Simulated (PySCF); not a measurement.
# Run report: SiCl2, frequency calculation

SiCl2, computed with RKS PBE0-D4/def2-TZVP, density fitting (PySCF 2.14.0).

The geometry comes from this level: PBE0-D4/def2-TZVP.

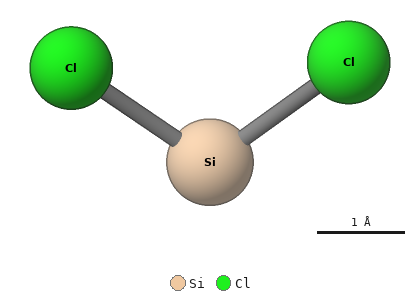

*The structure as given in the input (ball-and-stick view, seen at a tilt).*

The input
```python
import json, numpy as np
from pyscf import gto, scf, dft, mp, cc
EV, BOHR = 27.211386245988, 0.529177210903
mol = gto.M(atom="""
Si 0.400369 -1.096026 -0.550197
Cl 0.708592 0.484775 -1.862390
Cl -1.673805 -1.149745 -0.455145
""", basis="def2-tzvp", charge=0, spin=0, max_memory=8670, verbose=0)
def mean_field(mol, dm=None):
    mf = dft.RKS(mol, xc="pbe0").density_fit()
    mf.conv_tol = 1e-9; mf.grids.level = 4
    mf.kernel(dm0=dm)
    if not mf.converged: mf = mf.newton().run(mf.mo_coeff, mf.mo_occ)
    assert mf.converged
    return mf
def d4(mol):
    from pyscf.dispersion.dftd4 import DFTD4Dispersion
    real = gto.M(atom=[(mol.atom_pure_symbol(i), mol.atom_coord(i)) for i in range(3)], unit='B', charge=mol.charge, spin=None, basis='def2-svp', verbose=0)
    r = DFTD4Dispersion(real, xc="pbe0", atm=True).get_dispersion(grad=True); return r["energy"], r["gradient"]
def energy_and_gradient(mol, dm=None):
    mf = mean_field(mol, dm); e, g = d4(mol)
    return mf, (mf.e_tot + e) * EV, (mf.nuc_grad_method().kernel()[:3] + g) * EV / BOHR
out = {}
from pyscf.hessian import thermo
mf = mean_field(mol); n = mol.natm; h = mf.Hessian().kernel(); x0 = mol.atom_coords()
for i in range(n):
    for a in range(3):
        g = []
        for s in (1, -1):
            x = x0.copy(); x[i, a] += s * 0.005; g.append(d4(mol.set_geom_(x, unit='B', inplace=False))[1])
        h[i, :, a, :] += (g[0] - g[1]) / 0.01
for i in range(n): h[i, i] -= h[i].sum(0)  # translational sum rule: the analytic Hessian lacks the grid's response
w = thermo.harmonic_analysis(mol, h, imaginary_freq=False)['freq_wavenumber']; r = w[w > 0] * 1.239842e-4; T = [298.15, 498.15, 698.15, 898.15]
print("Vibrations: " + " ".join(f"{a:.2f}" for a in w) + f" cm⁻¹, zero-point energy {r.sum() / 2:.6f} eV")
A = [r.sum() / 2 + 8.617333e-5 * t * np.log(1 - np.exp(-r / 8.617333e-5 / t)).sum() for t in T]
out.update(energy=(mf.e_tot + d4(mol)[0]) * EV, converged=True, hessian=(h.transpose(0, 2, 1, 3).reshape(3 * n, -1) * EV / BOHR**2).round(5).tolist(), temperatures=T, free_energy=A)
out['s2'] = mf.spin_square()[0]; out['nelec'] = mol.nelec
print(f"Total energy {out['energy']:.6f} eV, <S^2> {out['s2']:.4f}")
json.dump(out, open("out.json", "w"), default=float)
```

Launched with:
```bash
OMP_NUM_THREADS=4 python run.py
```

Log
```
Vibrations: 197.67 514.78 520.23 cm⁻¹, zero-point energy 0.076417 eV
Total energy -32914.215641 eV, <S^2> 0.0000
```

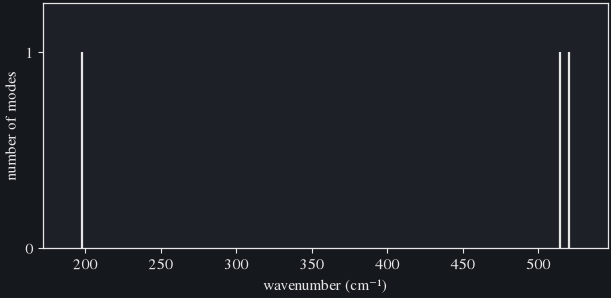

*Harmonic vibrational wavenumbers from the force constants; neighbouring modes closer than 3 cm⁻¹ are counted in one stick.*

3 modes from 198 to 520 cm⁻¹, none imaginary.

Results in brief

```json
{"quantity": "outcome", "value": "converged"}
{"quantity": "total energy", "value": "−32914.2156 eV"}
{"quantity": "hardware", "value": "4 threads of AMD EPYC, 180 GiB of memory available, shared host"}
{"quantity": "wall time", "value": "50 s (CPU time 2.8 min)"}
{"quantity": "peak memory", "value": "1.5 GiB"}
```
